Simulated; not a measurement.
# The potential across Cs/Co(0001)

A slab of Cs/Co(0001) between vacuum on both sides (PBE, 6 × 6 k-points in the plane). The curve is the electrostatic potential energy of an electron, averaged over planes parallel to the surface; zero is the Fermi level.

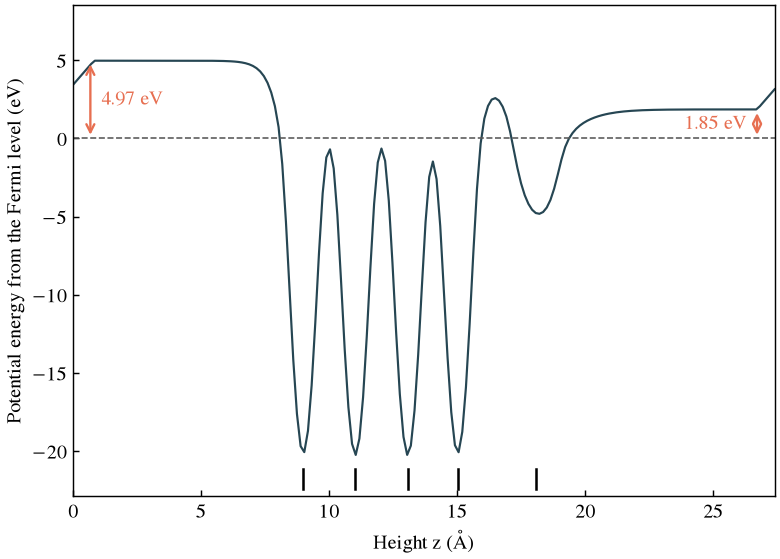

Away from the slab the potential is flat, and its height above the Fermi level is the work function: 1.85 eV on the upper face and 4.97 eV on the lower one. The difference of 3.12 eV is the step that the slab's dipole makes between its two sides. The kink at the cell's edge is the counter-step of the dipole correction. The ticks at the foot mark the five atomic layers, the adsorbate among them, 9.1 Å from the first to the last. There is one Cs atom to 21.8 Å² of surface. Cs sits on the upper face alone, in fcc hollows; whether it would rather sit elsewhere isn't told here. The lower face is bare. Near the atoms the curve depends on how their cores are smoothed; only its flat parts count here. With so few layers the work function can still change by about a tenth of an eV as the slab grows.

Unless a measurement is named, the values are calculated.

Run time: 7.6 min on 4 threads of Arm Neoverse V1, shared host (relaxation of atoms and DOS, PBE, spin-polarised, CsCo16, 17 atoms, k-mesh 6×6×1, cutoff 420 eV).
